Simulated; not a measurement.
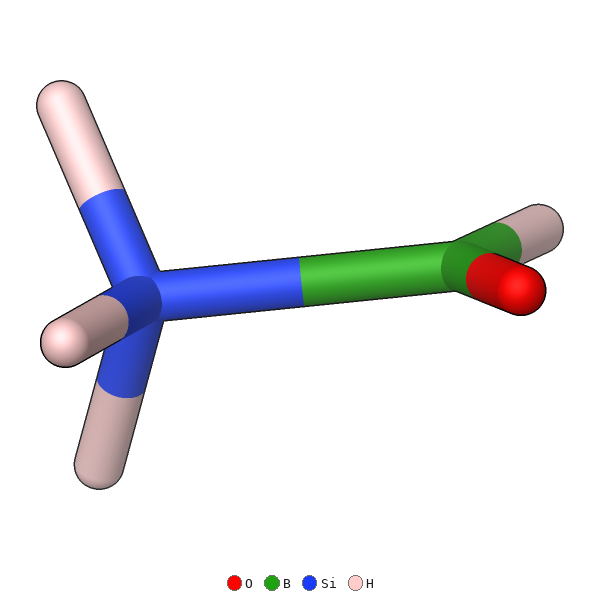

State: neutral, doublet. The computed structure is the end point of a PBE0-D4/def2-TZVP optimisation. No frequency run is at hand to confirm it as a minimum. Level of theory: UKS PBE0-D4/def2-TZVPP.

Estimate the dispersion correction.

−8.0 kJ/mol.

What is the ⟨S²⟩ of the determinant?

0.758.

What is the HOMO energy (Kohn–Sham orbital)?

−7.49 eV.

Time and hardware: the PBE0-D4/def2-TZVPP run behind this (7 atoms in its input) took 1.6 s (wall time) on 2 threads of Intel Xeon 6975P-C. The host was shared, so the time is rough. The program was a development build.
